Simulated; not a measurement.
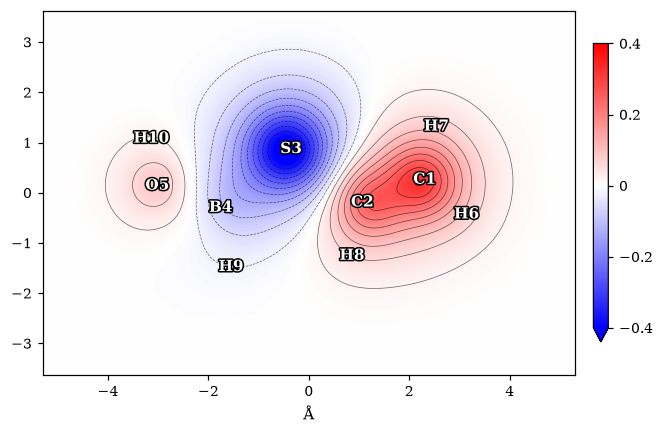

*C2H5BOS. The HOMO on a plane 0.8 Å above the molecular plane (values in Å⁻³ᐟ²; the overall sign is arbitrary).*

Computed with RHF/def2-SVP.

Input file:

```
crystal:
  periodic: [false, false, false]
  atoms:
    - { symbol: C, position_ang: [-0.519, -0.3497, -1.5746] }
    - { symbol: C, position_ang: [-0.5251, -1.0092, -0.4547] }
    - { symbol: S, position_ang: [0.9952, -1.2322, 0.4071] }
    - { symbol: B, position_ang: [0.8126, 0.2807, 1.5151] }
    - { symbol: O, position_ang: [0.26304, 0.18225, 2.82719] }
    - { symbol: H, position_ang: [-1.5092, -0.1637, -2.1123] }
    - { symbol: H, position_ang: [0.3571, 0.1516, -1.9898] }
    - { symbol: H, position_ang: [-1.3872, -1.4429, -0.0673] }
    - { symbol: H, position_ang: [1.3315, 1.36221, 1.14685] }
    - { symbol: H, position_ang: [0.99475, -0.03161, 3.4318] }
basis:
  gaussian: { orbitals: def2-SVP }
hamiltonian:
  xc: hf
relax:
  f_tol: 0.015
  max_steps: 40
output:
  orbitals: {}
```

Command:

```sh
dft run input.yaml --threads 1 --pin off --max-ram 2048MiB --backend cpu --events-out ev --progress --plain --runs-dir out
```

The fields are those of the run's last geometry, not of the input's.

Q: Where does this orbital lie, and at what energy?

A: It lies mainly on S3 (about 45 %), C1 (about 25 %) and C2 (about 15 %); it changes sign across the molecular plane (π type); π-bonding across C1–C2; π-antibonding (a node) across C2–S3. Its energy is −9.10 eV.

Cost: the run behind this (10 atoms in its input) needed 2.1 min on one thread of Intel Xeon at 2.7 GHz, with a peak memory of 0.2 GiB. The host was shared, so the time is rough. The program was a development build.
